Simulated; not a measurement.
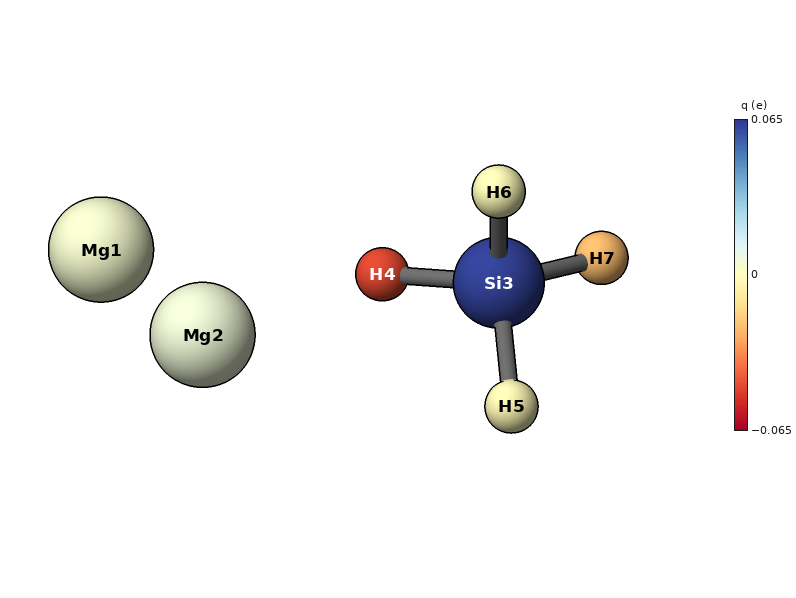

Atoms are coloured by their Mulliken charges. The computed structure is the end point of a PBE0-D4/def2-TZVP optimisation. No frequency run is at hand to confirm it as a minimum. Method: RKS PBE0-D4/def2-TZVP.

List the Mulliken charges.

```tsv
atom	value (e)
Mg1	0.00
Mg2	0.01
Si3	0.06
H4	−0.05
H5	0.00
H6	0.00
H7	−0.02
```

Mulliken values depend strongly on the basis set and can even reverse the polarity of a bond.

Run time: the PBE0-D4/def2-TZVP run behind this (7 atoms in its input) needed 14 s of wall time on 2 threads of Intel Xeon 6975P-C. The host was shared with other jobs. The program was a development build.
